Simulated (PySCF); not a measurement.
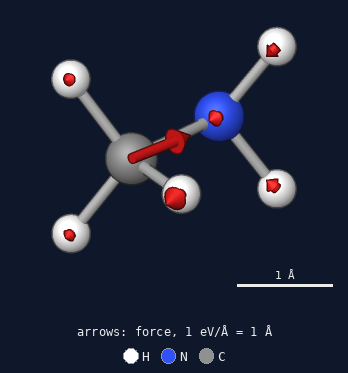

Starting geometry of CH$_{5}$N with the computed forces as red arrows. Style: ball-and-stick. Shown from a free direction.

It is one of the separated reactants of a reaction.

Method: RKS PBE0-D4/def2-TZVP, density fitting (PySCF). 

### What follows when this structure is relaxed?

It isn't relaxed: the largest force vector, on the C atom, is 0.89 eV/Å. The final displacements follow the starting forces only in part (cosine between the two patterns 0.63). The largest move after the best rigid fit is that of an H atom, 0.035 Å. By element the largest moves are H 0.035 Å, C 0.020 Å, N 0.002 Å. Among the contacts that change: C–N 1.471 → 1.453 Å, C–H 1.092 → 1.100 Å. Bond angles that change, for instance: N–C–H 112.3° → 115.4°. The energy falls by 0.014 eV in 3 geometry steps.

Run time: a run of the PBE0-D4/def2-TZVP relaxation behind this (7 atoms in its input) took 9.9 s on 4 threads of Arm Neoverse V1. The host was shared with other jobs.
